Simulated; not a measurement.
**Be4Os: what a guessed cell relaxes into**

Where does this trial cell of Be4Os go when cell and atoms are let free?

Program: an electronic-structure code. Level of theory: DFT PBE, scalar-relativistic, plane waves, PAW. These are calculated values, not measurements.

1 further run of the same task is left out (it didn't finish).

### 1 The starting structure

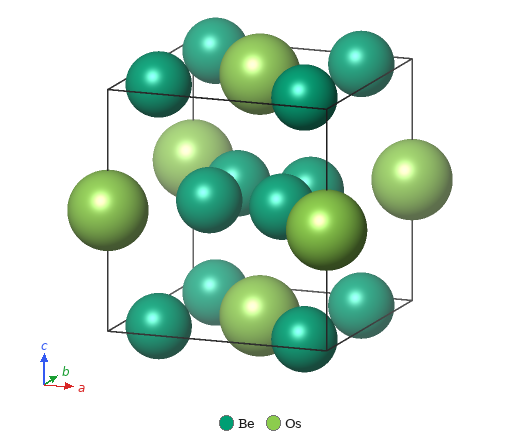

Start, viewed slightly off an axis; beryllium teal, osmium green. Atoms on the faces are drawn again on the opposite ones. The cell drawn here is the conventional one.

Structure file:

```
Be Os
1.0
    -2.25768    2.25768    2.38834
     2.25768   -2.25768    2.38834
     2.25768    2.25768   -2.38834
Be Os
4 1
Direct
  0.16680 0.16680 0.33359
  0.83320 0.83320 0.66641
  0.16680 0.83320 0.00000
  0.83320 0.16680 0.00000
  0.50000 0.50000 0.00000
```

Recipe of the guess: random cell by space group and Wyckoff sites (I4/mmm, No. 139). The dimensions are guesses.

### 2 A first look at the guess

Contents of input.yaml:

```yaml
crystal:
  lattice:
    - [-2.2576802, 2.2576802, 2.38834476]
    - [2.2576802, -2.2576802, 2.38834476]
    - [2.2576802, 2.2576802, -2.38834476]
  atoms:
    - { symbol: Be, position: [0.16679564, 0.16679564, 0.33359128] }
    - { symbol: Be, position: [0.83320436, 0.83320436, 0.66640872] }
    - { symbol: Be, position: [0.16679564, 0.83320436, 0.0] }
    - { symbol: Be, position: [0.83320436, 0.16679564, 0.0] }
    - { symbol: Os, position: [0.5, 0.5, 0.0] }
basis:
  ecutwfc: 420
kpoints:
  mp_grid: { grid: [6, 6, 6] }
hamiltonian:
  xc: pbe
scf:
  occupations: { method: gaussian, width: 0.1 }
  lower_state_search: "off"
output:
  forces: true
  stress: true
  eigenvalues: true
```

Run with:

```
$ dft run input.yaml --threads 1 --pin off --max-ram 2560MiB --backend cpu --events-out ev --progress --plain --runs-dir out
```

The program printed, shortened:

```text
[...]
SCF converged after 7 iterations
Free energy (F): -11744.729805 eV
[...]
E sigma→0 (E₀):  -11744.725669 eV
Entropy (-TS):   -0.008272 eV (-1.654 meV/atom)
Fermi energy:    11.679963 eV
[...]
--- Forces (eV/Å), atoms counted from 1 ---
  atom   1  Be     6.80853344     6.80853344     0.00000000
  atom   2  Be    -6.80853344    -6.80853344     0.00000000
  atom   3  Be    -6.80853344     6.80853344     0.00000000
  atom   4  Be     6.80853344    -6.80853344     0.00000000
  atom   5  Os     0.00000000    -0.00000000     0.00000000
[...]
--- Stress (GPa, compression-positive) ---
       88.103445      -0.000000       0.000000
       -0.000000      88.103445      -0.000000
       -0.000000      -0.000000     -44.356467
  P = ⅓ Tr σ = 43.9501 GPa (439.501 kbar)
--- Band table (eV; the first three rows and the last of 30) ---
  k-point 0: bands = ["-73.7386", "-33.2765", "-33.2547", "-33.2547", "1.5626", "6.1467", "7.8243", "8.0240", "8.0240", "8.8438", "11.7690", "12.3767", "12.3767", "13.2723", "13.9458", "16.4148", "16.4148"]
[...]
```

It took 2.3 s on 1 thread of Intel Xeon at 2.70GHz, shared host; peak memory 0.34 GiB.

The probe gives pressure 44.0 GPa, largest force 9.63 eV/Å, gap on this mesh none (metal). A guess like this is first relaxed loosely on the coarse mesh.

### 3 Rough relaxation on the coarse mesh

input.yaml, as its differences from that of step 2:

```diff
@@ -24 +24,6 @@
   eigenvalues: true
+relax:
+  adjacent_minimum: "off"
+  f_tol: 0.04
+  max_steps: 70
+  cell: { stress_tol: 0.4 }
```

Run with:

```
$ dft run input.yaml --threads 1 --pin off --max-ram 2560MiB --backend cpu --events-out ev --progress --plain --runs-dir out
```

The program printed:

```text
Warning: RAYON_NUM_THREADS=1 ignored (pool sized by the plan → 1); use --threads N
Engine: dft, x86_64-unknown-linux-gnu
Pseudopotentials: kind: paw
Pseudopotential: Be, paw, valence charge 2, recommended cutoff 420 eV (normal), Be.paw
Pseudopotential: Os, paw, valence charge 16, recommended cutoff 420 eV (normal), Os.paw
Functional definition: PBE
  parameter kappa = 0.804
  parameter beta = 0.06672455060314922
  exchange = pbe_x(kappa = kappa, mu = beta*pi^2/3)
  correlation = pbe_c(beta = beta)
Crystal: 5 atoms, lattice volume = 48.695 Å³
Basis set: ecut = 420 eV, 959 PW (Γ), exchange–correlation on 54×54×54 points (8 copies of the dense FFT grid, shifted against one another)
Bands: 17, of which v1, the nominal top of the filled ones, is band 12 counted from 1 (11 counted from 0)
Symmetry: 16 space group operations
Space group: I4/mmm (ITA 139), of the structure as read, at distance tolerance 3.7e-5 Å
k-points: 30 of 216
Non-local potential: Be, projectors of the file, l = 0: 2, l = 1: 2, l = 2: 1
Non-local potential: Os, projectors of the file, l = 0: 3, l = 1: 2, l = 2: 2, l = 3: 1
PAW form: soft (Blöchl's): semilocal exchange-correlation on the pseudo side does not see the compensation charge
PAW one-centre angular grid: Be, 110 points (default); XC on 64 Gauss nodes
PAW one-centre angular grid: Os, 590 points (default); XC on 64 Gauss nodes
Initial density: superposition of atomic densities (neutral atoms: chi_scale 0, normalization atom), corrected by the library's trained network
Initial wavefunctions: pseudopotential atomic-orbital guess
Functional: x = pbe(κ = 0.804, μ = 0.2195149727645171), c = pbe(β = 0.06672455060314922)
SCF iter   1: F=—  HF=-11744.749018 eV  |F-HF|=—  |Δ(HF+E_count)|=         —  Δρ=1.35e-2  dr2=1.41e-1  ethr=1.77e-3  ⟨swp⟩=5.0  Hψ=2778  notcnv=0
preconditioner: auto → Kerker (q_TF=auto, 2.425 Å⁻¹)  [metal: Δε(μ)=0.052 eV  Ē_g=6.683 eV  σ=0.100 eV  W_gap=0.28  n_scr=12 (ndim 8)  ℏωp=21.3 eV  f_vac=0.000  D(μ)=1.91/eV (n_scr^D=14)]
SCF iter   2: F=—  HF=-11744.732148 eV  |F-HF|=—  |Δ(HF+E_count)|=   1.69e-2  Δρ=5.87e-3  dr2=1.45e-2  ethr=5.89e-4  ⟨swp⟩=1.4  Hψ=768  notcnv=0  defer=2
SCF iter   3: F=—  HF=-11744.730554 eV  |F-HF|=—  |Δ(HF+E_count)|=   1.59e-3  Δρ=3.16e-3  dr2=4.44e-3  ethr=6.03e-5  ⟨swp⟩=2.1  Hψ=636  notcnv=0  defer=2
SCF iter   4: F=—  HF=-11744.729803 eV  |F-HF|=—  |Δ(HF+E_count)|=   7.51e-4  Δρ=5.33e-4  dr2=1.72e-4  ethr=1.85e-5  ⟨swp⟩=2.4  Hψ=744  notcnv=0  defer=2
SCF iter   5: F=—  HF=-11744.729802 eV  |F-HF|=—  |Δ(HF+E_count)|=   3.10e-7  Δρ=1.60e-4  dr2=2.31e-5  ethr=7.18e-7  ⟨swp⟩=2.4  Hψ=716  notcnv=0  defer=2
SCF iter   6: F=—  HF=-11744.729805 eV  |F-HF|=—  |Δ(HF+E_count)|=   3.05e-6  Δρ=3.26e-5  dr2=9.32e-7  ethr=9.61e-8  ⟨swp⟩=2.0  Hψ=633  notcnv=0  defer=2
SCF iter   7: F=-11744.729805 eV  HF=-11744.729805 eV  |F-HF|=4.53e-9  |Δ(HF+E_count)|=   5.82e-8  Δρ=3.65e-6  dr2=9.60e-9  ethr=4.17e-10  ⟨swp⟩=5.8  Hψ=1928  notcnv=0
SCF 1 converged in 7 iterations: F = -11744.729805 eV  dr2 = 9.60e-9
relax step   1: F+E_penalty+E_count = -11744.72980525 eV  Δ(F+E_penalty+E_count) = +0.000e0 eV  max|allowed force component| = 6.809e0 eV/Å  Δτ_max = 0.0000 Å  P = +43.950 GPa  Ω = 48.695 Å³  (7 SCF iters, dr2 threshold 1.00e-7 eV, accepted)
Crystal: 5 atoms, lattice volume = 49.309 Å³
Initial density: handed on by an earlier stage of this run
Initial wavefunctions: those handed on with the density
iter 1 solved again at ethr=2.52e-3 eV; its pass at ethr=3.10e-3 eV (dr2=6.04e-1 eV) is discarded
SCF iter   1: F=—  HF=-11748.699163 eV  |F-HF|=—  |Δ(HF+E_count)|=         —  Δρ=2.66e-2  dr2=6.07e-1  ethr=2.52e-3  ⟨swp⟩=1.0  Hψ=3459  notcnv=0
preconditioner: auto → Kerker (q_TF=auto, 2.420 Å⁻¹)  [metal: Δε(μ)=0.033 eV  Ē_g=6.875 eV  σ=0.100 eV  W_gap=0.18  n_scr=12 (ndim 8)  ℏωp=21.2 eV  f_vac=0.000  D(μ)=1.43/eV (n_scr^D=12)]
SCF iter   2: F=—  HF=-11748.580482 eV  |F-HF|=—  |Δ(HF+E_count)|=   1.19e-1  Δρ=1.34e-2  dr2=9.37e-2  ethr=2.52e-3  ⟨swp⟩=2.3  Hψ=770  notcnv=0
SCF iter   3: F=—  HF=-11748.554072 eV  |F-HF|=—  |Δ(HF+E_count)|=   2.64e-2  Δρ=6.48e-3  dr2=2.30e-2  ethr=3.90e-4  ⟨swp⟩=1.0  Hψ=734  notcnv=0
SCF iter   4: F=—  HF=-11748.546064 eV  |F-HF|=—  |Δ(HF+E_count)|=   8.01e-3  Δρ=6.69e-4  dr2=2.26e-4  ethr=9.58e-5  ⟨swp⟩=2.3  Hψ=739  notcnv=0
SCF iter   5: F=—  HF=-11748.546144 eV  |F-HF|=—  |Δ(HF+E_count)|=   7.94e-5  Δρ=1.17e-4  dr2=6.08e-6  ethr=9.40e-7  ⟨swp⟩=2.2  Hψ=699  notcnv=0
SCF iter   6: F=-11748.546145 eV  HF=-11748.546145 eV  |F-HF|=5.91e-8  |Δ(HF+E_count)|=   9.53e-7  Δρ=2.01e-5  dr2=1.68e-7  ethr=2.08e-9  ⟨swp⟩=6.8  Hψ=2353  notcnv=0
SCF 2 converged in 6 iterations: F = -11748.546145 eV  dr2 = 1.68e-7
relax step   2: F+E_penalty+E_count = -11748.54614487 eV  Δ(F+E_penalty+E_count) = -3.816e0 eV  max|allowed force component| = 4.061e0 eV/Å  Δτ_max = 0.0547 Å  P = +31.205 GPa  Ω = 49.309 Å³  energy of the carried Pulay correction = -1.660e-4 eV  (6 SCF iters, dr2 threshold 5.00e-7 eV, accepted)
Crystal: 5 atoms, lattice volume = 50.631 Å³
Basis set: ecut = 420 eV, 987 PW (Γ), exchange–correlation on 54×54×54 points (8 copies of the dense FFT grid, shifted against one another)
iter 1 solved again at ethr=2.17e-3 eV; its pass at ethr=3.10e-3 eV (dr2=5.22e-1 eV) is discarded
SCF iter   1: F=—  HF=-11751.845343 eV  |F-HF|=—  |Δ(HF+E_count)|=         —  Δρ=2.33e-2  dr2=5.23e-1  ethr=2.17e-3  ⟨swp⟩=1.0  Hψ=3453  notcnv=0
preconditioner: auto → Kerker (q_TF=auto, 2.409 Å⁻¹)  [metal: Δε(μ)=0.054 eV  Ē_g=7.033 eV  σ=0.100 eV  W_gap=0.29  n_scr=12 (ndim 8)  ℏωp=20.9 eV  f_vac=0.000  D(μ)=1.95/eV (n_scr^D=16)]
SCF iter   2: F=—  HF=-11751.732637 eV  |F-HF|=—  |Δ(HF+E_count)|=   1.13e-1  Δρ=1.26e-2  dr2=1.24e-1  ethr=2.17e-3  ⟨swp⟩=2.0  Hψ=626  notcnv=0
SCF iter   3: F=—  HF=-11751.692198 eV  |F-HF|=—  |Δ(HF+E_count)|=   4.04e-2  Δρ=5.32e-3  dr2=2.69e-2  ethr=5.18e-4  ⟨swp⟩=2.1  Hψ=830  notcnv=0  defer=7
SCF iter   4: F=—  HF=-11751.683871 eV  |F-HF|=—  |Δ(HF+E_count)|=   8.33e-3  Δρ=6.37e-4  dr2=2.19e-4  ethr=1.12e-4  ⟨swp⟩=2.0  Hψ=732  notcnv=0  defer=7
SCF iter   5: F=—  HF=-11751.683853 eV  |F-HF|=—  |Δ(HF+E_count)|=   1.82e-5  Δρ=1.35e-4  dr2=1.26e-5  ethr=9.13e-7  ⟨swp⟩=2.4  Hψ=764  notcnv=0  defer=7
SCF iter   6: F=—  HF=-11751.683852 eV  |F-HF|=—  |Δ(HF+E_count)|=   1.72e-6  Δρ=3.72e-5  dr2=1.18e-6  ethr=5.27e-8  ⟨swp⟩=2.1  Hψ=717  notcnv=0  defer=7
SCF iter   7: F=-11751.683852 eV  HF=-11751.683852 eV  |F-HF|=3.15e-9  |Δ(HF+E_count)|=   3.92e-8  Δρ=6.70e-6  dr2=2.95e-8  ethr=2.08e-9  ⟨swp⟩=6.4  Hψ=2214  notcnv=0
SCF 3 converged in 7 iterations: F = -11751.683852 eV  dr2 = 2.95e-8
relax step   3: F+E_penalty+E_count = -11751.68385153 eV  Δ(F+E_penalty+E_count) = -3.138e0 eV  max|allowed force component| = 2.019e0 eV/Å  Δτ_max = 0.0665 Å  P = +19.604 GPa  Ω = 50.631 Å³  energy of the carried Pulay correction = -5.163e-4 eV  (7 SCF iters, dr2 threshold 5.00e-7 eV, accepted)
[... from here on, the SCF cycles and remarks between the steps are left out ...]
relax step   4: F+E_penalty+E_count = -11753.41697980 eV  Δ(F+E_penalty+E_count) = -1.733e0 eV  max|allowed force component| = 7.014e-1 eV/Å  Δτ_max = 0.0495 Å  P = +14.770 GPa  Ω = 51.397 Å³  energy of the carried Pulay correction = -7.152e-4 eV  (6 SCF iters, dr2 threshold 5.00e-7 eV, accepted)
relax step   5: F+E_penalty+E_count = -11754.37125439 eV  Δ(F+E_penalty+E_count) = -9.543e-1 eV  max|allowed force component| = 6.173e-1 eV/Å  Δτ_max = 0.0054 Å  P = +6.464 GPa  Ω = 53.690 Å³  energy of the carried Pulay correction = -1.292e-3 eV  (6 SCF iters, dr2 threshold 5.00e-7 eV, accepted)
relax step   6: F+E_penalty+E_count = -11754.82806870 eV  Δ(F+E_penalty+E_count) = -4.568e-1 eV  max|allowed force component| = 9.533e-2 eV/Å  Δτ_max = 0.0334 Å  P = +6.448 GPa  Ω = 53.750 Å³  energy of the carried Pulay correction = -1.307e-3 eV  (6 SCF iters, dr2 threshold 5.00e-7 eV, accepted)
relax step   7: F+E_penalty+E_count = -11754.88520341 eV  Δ(F+E_penalty+E_count) = -5.713e-2 eV  max|allowed force component| = 4.281e-2 eV/Å  Δτ_max = 0.0065 Å  P = -0.110 GPa  Ω = 55.832 Å³  energy of the carried Pulay correction = -1.809e-3 eV  (6 SCF iters, dr2 threshold 5.00e-7 eV, accepted)
relax step   8: F+E_penalty+E_count = -11754.88739272 eV  Δ(F+E_penalty+E_count) = -2.189e-3 eV  max|allowed force component| = 3.786e-2 eV/Å  Δτ_max = 0.0016 Å  P = -0.236 GPa  Ω = 55.883 Å³  energy of the carried Pulay correction = -1.821e-3 eV  (6 SCF iters, dr2 threshold 5.00e-7 eV, accepted)
relax step   9: F+E_penalty+E_count = -11754.88813292 eV  Δ(F+E_penalty+E_count) = -7.402e-4 eV  max|allowed force component| = 9.676e-3 eV/Å  Δτ_max = 0.0039 Å  P = -0.041 GPa  Ω = 55.829 Å³  energy of the carried Pulay correction = -1.808e-3 eV  (6 SCF iters, dr2 threshold 5.00e-7 eV, accepted)
relax step  10: F+E_penalty+E_count = -11755.00872395 eV  Δ(F+E_penalty+E_count) = -1.206e-1 eV  max|allowed force component| = 1.491e-2 eV/Å  Δτ_max = 0.0000 Å  P = +2.858 GPa  Ω = 55.829 Å³  stress off target by 4.27e0 GPa  SCF on the basis re-selected at this cell (its energy is not comparable with the rows above)  (6 SCF iters)
relax step  11: F+E_penalty+E_count = -11755.03561589 eV  Δ(F+E_penalty+E_count) = -2.689e-2 eV  max|allowed force component| = 4.566e-3 eV/Å  Δτ_max = 0.0051 Å  P = +0.907 GPa  Ω = 56.855 Å³  energy of the carried Pulay correction = -2.657e-4 eV  (6 SCF iters, dr2 threshold 5.00e-7 eV, accepted)
relax step  12: F+E_penalty+E_count = -11755.03683975 eV  Δ(F+E_penalty+E_count) = -1.224e-3 eV  max|allowed force component| = 2.832e-3 eV/Å  Δτ_max = 0.0020 Å  P = -0.075 GPa  Ω = 57.314 Å³  energy of the carried Pulay correction = -3.947e-4 eV  (6 SCF iters, dr2 threshold 5.00e-7 eV, accepted)
iter 1 solved again at ethr=1.53e-6 eV; its pass at ethr=3.10e-3 eV (dr2=3.67e-4 eV) is discarded
SCF iter   1: F=—  HF=-11755.037097 eV  |F-HF|=—  |Δ(HF+E_count)|=         —  Δρ=1.95e-4  dr2=6.23e-7  ethr=1.53e-6  ⟨swp⟩=2.4  Hψ=3851  notcnv=0
eigensolver tolerance schedule: the retry pair's looser diagonalisation over-reported the residual by 588.09 of it (diagonalisation noise at 0.41 of the residual, at the tolerance the schedule requests for it); recorded, not acted on — ethr = c·dr2/N_el stays at c = 1.0e-1
preconditioner: auto → Kerker (q_TF=auto, 2.360 Å⁻¹)  [metal: Δε(μ)=0.085 eV  Ē_g=6.926 eV  σ=0.100 eV  W_gap=0.45  n_scr=16 (ndim 8)  ℏωp=19.6 eV  f_vac=0.000  D(μ)=1.62/eV (n_scr^D=16)]
SCF iter   2: F=—  HF=-11755.037158 eV  |F-HF|=—  |Δ(HF+E_count)|=   6.10e-5  Δρ=9.87e-5  dr2=1.58e-7  ethr=2.60e-9  ⟨swp⟩=2.3  Hψ=795  notcnv=0
iter 3 did not close the SCF: its close was put off for the readings that it lacked (scf_convergence_deferred on its scf_iter line)
SCF iter   3: F=-11755.037206 eV  HF=-11755.037206 eV  |F-HF|=4.07e-9  |Δ(HF+E_count)|=   4.83e-5  Δρ=1.55e-6  dr2=6.09e-10  ethr=6.59e-10  ⟨swp⟩=2.5  Hψ=823  notcnv=0
iter 4 did not close the SCF: its close was put off for the readings that it lacked (scf_convergence_deferred on its scf_iter line)
SCF iter   4: F=-11755.037206 eV  HF=-11755.037206 eV  |F-HF|=4.00e-11  |Δ(HF+E_count)|=   4.14e-9  Δρ=4.01e-7  dr2=1.71e-10  ethr=2.54e-12  ⟨swp⟩=2.4  Hψ=823  notcnv=0
iter 5 did not close the SCF: its close was put off for the readings that it lacked (scf_convergence_deferred on its scf_iter line)
SCF iter   5: F=-11755.037206 eV  HF=-11755.037206 eV  |F-HF|=7.28e-12  |Δ(HF+E_count)|=  1.46e-11  Δρ=1.63e-7  dr2=3.00e-11  ethr=1.00e-12  ⟨swp⟩=1.0  Hψ=510  notcnv=0
SCF iter   6: F=-11755.037206 eV  HF=-11755.037206 eV  |F-HF|=1.82e-12  |Δ(HF+E_count)|=  3.64e-12  Δρ=3.96e-8  dr2=2.48e-12  ethr=1.00e-12  ⟨swp⟩=1.7  Hψ=1216  notcnv=0
SCF 13 converged in 6 iterations: F = -11755.037206 eV  dr2 = 2.48e-12
relax step  13: F+E_penalty+E_count = -11755.03720606 eV  Δ(F+E_penalty+E_count) = -3.663e-4 eV  max|allowed force component| = 2.883e-3 eV/Å  Δτ_max = 0.0000 Å  P = -0.082 GPa  Ω = 57.314 Å³  stress off target by 8.43e-2 GPa  SCF on the basis re-selected at this cell (its energy is not comparable with the rows above)  (6 SCF iters)
basis re-selected at this cell: Δ(F+E_penalty+E_count) = -3.663e-4 eV, ΔP = -0.006 GPa vs the last step (what re-selecting the basis moved, of the pressure what is left beyond the Pulay correction that the steps carried, after the strain that the cell walked since its last selection, with what the two solves' SCF thresholds leave and, on support functions, any second-order correction that the steps lacked; it is no measure of the basis error at this ecutwfc). This SCF's stress stands 8.43e-2 GPa from its target on what of the cell is left free (relax.cell.stress_tol is 4.00e-1 GPa) and its largest allowed force component is 2.88e-3 eV/Å (relax.f_tol is 4.00e-2 eV/Å): within both
SCF converged after 6 iterations
Free energy (F): -11755.037206 eV
Harris-Foulkes:  -11755.037206 eV  (|F-HF|=1.82e-12)
Internal energy: -11755.029099 eV  (E = F + TS)
E sigma→0 (E₀):  -11755.033152 eV
Entropy (-TS):   -0.008107 eV (-1.621 meV/atom)
Fermi energy:    9.068708 eV
--- Per-component energies (eV) ---
  E_band       = -273.583775
  E_kinetic    = 639.297709
  E_local      = -1933.291505  (includes V_loc(G=0)·N_el)
  E_nonlocal   = 18.952070
  E_hartree    = 790.590294
  E_xc         = -343.311583
  E_vxc        = -363.900988  (∫ρ·V_xc dr)
  E_paw        = -9250.590301  (= ΣΔE_a)
  E_vpaw       = -215.821607  (= ΣTr[D̂ρ^β])
  E_aug_tail   = -0.000100  (compensation charges beyond the density's cutoff)
  E_ewald      = -1676.675681
  E_smearing   = -0.008107  (= −TS)
  E_closure    = 0.000000  (closes the sum)
  Σ components = -11755.037206   (vs F -11755.037206, Δ=0.00e0)
--- Forces (eV/Å), atoms counted from 1 ---
  atom   1  Be     0.00288281     0.00288281     0.00000000
  atom   2  Be    -0.00288281    -0.00288281    -0.00000000
  atom   3  Be    -0.00288281     0.00288281    -0.00000000
  atom   4  Be     0.00288281    -0.00288281    -0.00000000
  atom   5  Os    -0.00000000     0.00000000    -0.00000000
  max |Σ_I F_I| component: 1.04e-16 eV/Å
--- Stress (GPa, compression-positive) ---
       -0.080719       0.000000       0.000000
        0.000000      -0.080719      -0.000000
       -0.000000      -0.000000      -0.084252
  P = ⅓ Tr σ = -0.0819 GPa (-0.819 kbar)
--- Band table (eV; the first three rows and the last of 30) ---
  k-point 0: bands = ["-76.2367", "-35.8250", "-35.6167", "-35.6167", "0.2184", "4.8758", "4.9653", "6.0336", "6.0336", "7.9776", "7.9776", "8.1413", "14.3121", "14.5474", "14.9621", "14.9843", "14.9843"]
  k-point 1: bands = ["-76.2367", "-35.8252", "-35.6171", "-35.6167", "0.4164", "4.7193", "4.9621", "6.0055", "6.2922", "7.4167", "7.6497", "8.8340", "12.8765", "13.7808", "13.8209", "14.8971", "14.9257"]
  k-point 2: bands = ["-76.2368", "-35.8255", "-35.6179", "-35.6165", "0.9249", "4.1141", "4.9964", "5.9505", "7.0044", "7.0117", "7.3158", "9.5162", "10.8642", "12.6144", "13.2199", "14.8288", "15.3145"]
  k-point 29: bands = ["-76.2368", "-35.8264", "-35.6180", "-35.6180", "2.1282", "4.5823", "5.1040", "5.1040", "7.2448", "7.3002", "7.5735", "7.5735", "8.3182", "11.5019", "12.2537", "14.5583", "14.5583"]
--- Relaxed structure (11 steps of the walk, 11 accepted, 2 SCFs on fresh bases) ---
  F+E_penalty+E_count = -11755.03720606 eV   max|allowed force component| = 2.883e-3 eV/Å   (the final SCF, on the basis selected at the relaxed cell)
  cell:  # Å, volume = 57.3141 Å³
    - [-2.822180734237737, 2.822180734237737, 1.7990029140348536]
    - [2.822180734237737, -2.822180734237737, 1.7990029140348536]
    - [2.822180734237737, 2.822180734237737, -1.7990029140348536]
  atoms:
    - { symbol: Be, position: [0.19662872636827056, 0.19662872636827056, 0.3932574527365411] }
    - { symbol: Be, position: [0.8033712736317293, 0.8033712736317293, 0.6067425472634588] }
    - { symbol: Be, position: [0.1966287263682706, 0.8033712736317293, 0.0] }
    - { symbol: Be, position: [0.8033712736317293, 0.1966287263682706, 0.0] }
    - { symbol: Os, position: [0.5, 0.5, -2.016959321536825e-19] }
```

Run time: 34 s. Hardware: 1 thread of Intel Xeon at 2.70GHz, shared host; peak memory 0.37 GiB.

Step by step:

```csv
step,E - E(step 1) (eV/cell),largest force component (eV/Å),pressure (GPa),volume (Å³)
1,0.0000,6.8085,43.95,48.69
2,-3.8163,4.0609,31.20,49.31
3,-6.9540,2.0188,19.60,50.63
4,-8.6872,0.7014,14.77,51.40
5,-9.6414,0.6173,6.46,53.69
6,-10.0983,0.0953,6.45,53.75
7,-10.1554,0.0428,-0.11,55.83
8,-10.1576,0.0379,-0.24,55.88
9,-10.1583,0.0097,-0.04,55.83
10,-10.2789,0.0149,2.86,55.83
11,-10.3058,0.0046,0.91,56.85
12,-10.3070,0.0028,-0.08,57.31
13,-10.3074,0.0029,-0.08,57.31
```

Step 1 is the start. Steps 10, 13 each repeat the geometry before them on a plane-wave basis chosen anew, so the energy can jump there without any move.

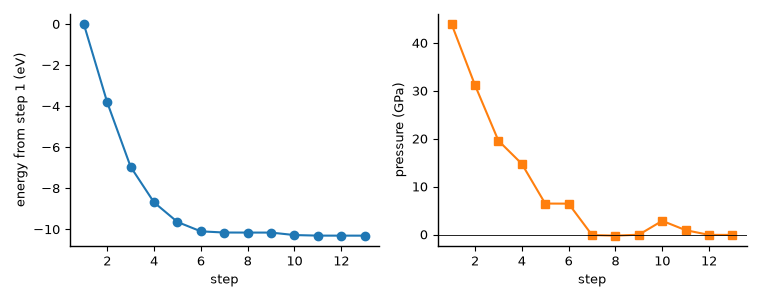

Energy and pressure along the relaxation.

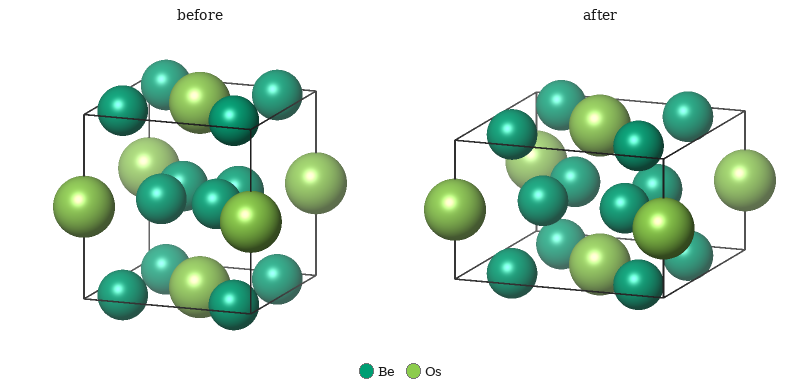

The structure before (left) and after (right) the relaxation, drawn at the same scale.

Lengths and angles in the start's conventional setting:

|  | before | after | change |
| --- | --- | --- | --- |
| a (Å) | 4.515 | 5.644 | +25.0 % |
| b (Å) | 4.515 | 5.644 | +25.0 % |
| c (Å) | 4.777 | 3.598 | -24.7 % |
| volume (Å³/atom) | 9.74 | 11.46 | +17.7 % |
| shortest distance (Å) | 1.506 | 1.991 | +32.2 % |
| space group (0.01 Å) | I4/mmm | I4/mmm | same |

Forces and stress were held to the start's 16 operations: a distortion of lower symmetry was not tested.

[end of part 1 of 3]
